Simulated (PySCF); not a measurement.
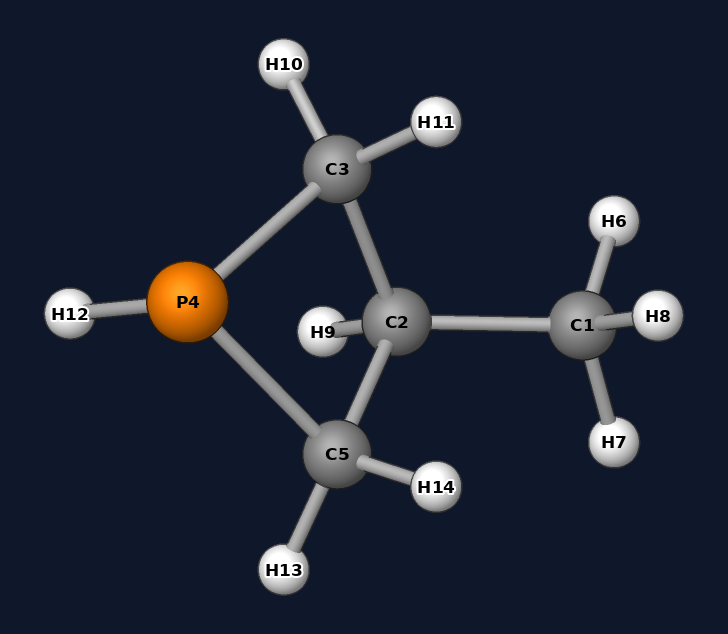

The questions are on isotropic NMR shieldings of the H atoms. The geometry was computed by an optimisation with GFN2-xTB. No frequency run is at hand to confirm it as a minimum. Level of theory: GIAO PBE0/pcSseg-1 NMR shielding, non-relativistic, gas phase (PySCF 2.14.0).

Which H atom is the most shielded (lowest chemical shift)?

H8 (30.68 ppm).

Which H atom is the least shielded (highest chemical shift)?

H12 (27.67 ppm).

How wide is the range of H shifts?

3.01 ppm.

List the isotropic NMR shieldings of the H atoms.

```tsv
atom	σ (ppm)
H6	30.57
H7	30.56
H8	30.68
H9	28.62
H10	29.78
H11	30.15
H12	27.67
H13	29.78
H14	30.15
```

The geometry is semi-empirical. Around P such bond lengths and angles can be off by a tenth of an ångström or more and by several degrees, and values that hang on the shape move with them.

Time and hardware: the PBE0/pcSseg-1 NMR shielding run behind this (14 atoms in its input) needed 50 s on one thread (processor not recorded).
